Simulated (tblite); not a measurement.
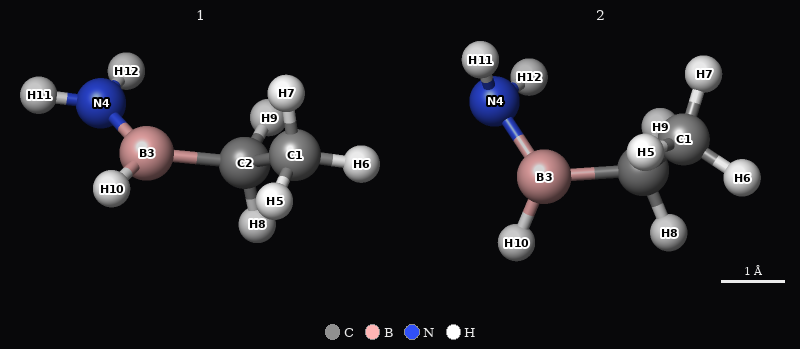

Two geometries of C₂H₈BN, drawn at one scale. One is the start of a relaxation, the other its converged end. A ball-and-stick model, seen at a tilt.

All numbers below come from GFN2-xTB geometry optimisation, gas phase in tblite 0.8.0. 

Which of the two is the end point?

Answer. Structure 1 is the relaxed one. The energy falls by 39.8 kcal/mol in 107 geometry steps. H10 moves most after the best rigid fit: 1.53 Å. Largest moves by element: H 1.53 Å, B 0.39 Å, C 0.31 Å, N 0.30 Å. Some distances before and after: B3–N4 1.522 → 1.381 Å, C1–H6 1.129 → 1.089 Å, N4–H12 1.047 → 1.007 Å, C1–C2 1.506 → 1.531 Å. Bond angles that change, for instance: B3–N4–H12 104.9° → 123.3°, B3–N4–H11 114.1° → 124.2°, C2–B3–H10 114.2° → 121.5°. Groups turn about C1–C2 by about 40°. The run took 1 s on 1 thread of Intel(R) Xeon(R) Processor @ 2.50GHz, on a shared host.
